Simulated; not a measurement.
# BiSb (model cell, started as rocksalt type), mode at Γ of 111.5i cm⁻¹, pattern of space group no. 44: energy from the parent against largest atomic shift, fitted and tested on a withheld row

System: BiSb (model cell, started as rocksalt type), mode at Γ of 111.5i cm⁻¹, pattern of space group no. 44, 1 Sb and 1 Bi in the cell. Cell as run: a = 4.522, b = 4.522, c = 4.522 Å, angles 60.0, 60.0, 60.0°, 2 atoms. From the study “BiSb (model cell, started as rocksalt type): following an unstable mode”.

Method: DFT PBE, scalar-relativistic, plane waves, PAW. Settings shared by all rows: cutoff 420 eV, Methfessel-Paxton occupations, smearing width 0.2 eV. Each path keeps the symmetry of its pattern, so a lower phase may lie along a pattern not tried. Spin-orbit coupling is left out, which can matter for the heavy elements here. A phonon run warned that its eigensolver left some bands unconverged in a pass. The starting cell was built on a prototype and not taken from a measurement, so the phase need not exist.

Results; the value marked ? is withheld:

```
largest atomic shift (Å)  energy from the parent (meV/atom)
                       0                               0.00
                    0.04                              -3.37
                    0.08                                  ?
                    0.14                             -24.76
                    0.22                             -22.34
                    0.32                              34.63
```

Choose a law, fit it, and give the withheld energy from the parent (largest atomic shift = 0.08 Å).

**Law.** Measured from the parent, where it is zero, the energy is expanded in even powers of the amplitude, as for a mode whose two signs are alike. In symbols, E = c2 u² + c4 u⁴ + c6 u⁶, with energy from the parent in meV/atom.

**Fit.** Least squares on 4 rows gives c2 = -1964.03, c4 = 38725 and c6 = -158619.

```
largest atomic shift (Å)  computed      fit  computed − fit
                    0.04     -3.37   -3.044          -0.326
                    0.14    -24.76  -24.813           0.053
                    0.22    -22.34  -22.328          -0.012
                    0.32     34.63   34.629           0.001
```

The quadratic term is negative, so the parent is unstable along this mode; the fit's minimum lies at u = 0.177 Å, 28.4 meV/atom down.

**Prediction.** At largest atomic shift = 0.08 Å the law predicts -11.025 meV/atom. The computed value is -12.05 meV/atom, 1.025 below the prediction (9.3 % of it). The row lies between fitted rows, so this is an interpolation.

So the prediction fails: the law follows the fitted rows but not this one.

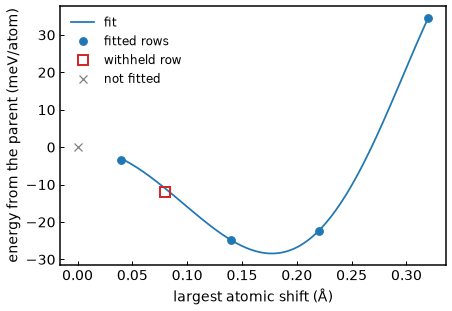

The rows, the fitted law and the withheld row.

Wall times in the study that this comes from, which may hold more runs than are used here (PBE, BiSb, 2 atoms, cutoff 420 eV), all on 4 threads of Arm Neoverse V2, shared host:

| run | k-mesh | q-mesh | runs | wall time |
| --- | --- | --- | --- | --- |
| SCF | 6×6×6 | – | 1 | 0.45 s |
| cell relaxation | 12×12×12 | – | 5 | 2.9 to 48 s each |
| DFPT phonons | 12×12×12 | – | 1 | 14 s |
| DFPT phonons | 12×12×12 | 4×4×4 | 1 | 7.1 min |
| SCF | 12×12×12 | – | 20 | 1.2 to 6.5 s each |
| cell relaxation | 14×14×14 | – | 1 | 30 s |
| DFPT phonons | 14×14×14 | – | 1 | 64 s |
| cell relaxation | 9×9×9 | – | 1 | 17 s |
| DFPT phonons | 9×9×9 | – | 1 | 96 s |

[Logs are printed without paths, hosts, clocks, repeated set-up lines and the standing remarks that a program may print on its own settings, such as how far it seeks lower states.]

[Hosts, paths, dates, database ids (printed as entryN), source tags and the programs' standing remarks are cut or masked in the printed files.]
